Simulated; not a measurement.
The electronic bands computed for Mo wire along [111], 7 atoms a period.

Level of theory: DFT PBE, plane waves, PAW; bands of a perfect wire; PAW set soft_1. Settings: cutoff 420 eV, 1×1×31 k-mesh, smearing width 0.05 eV, PAW set soft 1. The program's warnings: xc potential rough in thin density.

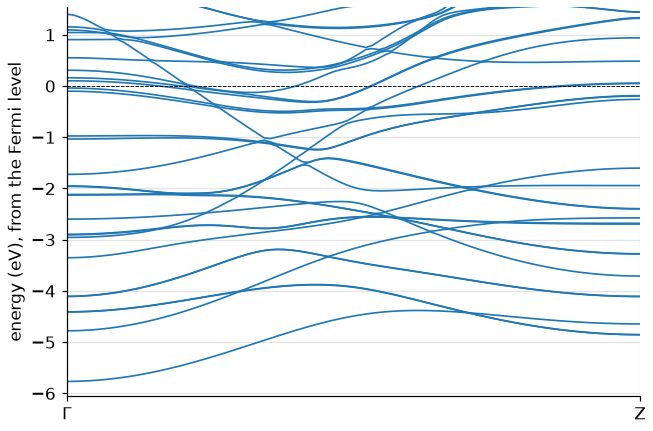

Electronic bands along the path.

What are the main numbers here, and why do they look so?

Of the bands kept, 6 cross the Fermi level on this path. An even count of 98 valence electrons could fill 49 bands, but bands overlap in energy here, so the system is a metal.

The run (SCF, bands and DOS, PBE, Mo, 7 atoms, k-mesh 1×1×31, cutoff 420 eV) took 37 s on 4 threads of Intel Xeon Platinum 8259CL at 2.50GHz (Skylake/Cascade Lake), shared host.

[Hosts, paths, dates, database ids (printed as entryN), source tags and the programs' standing remarks are cut or masked in the printed files.]
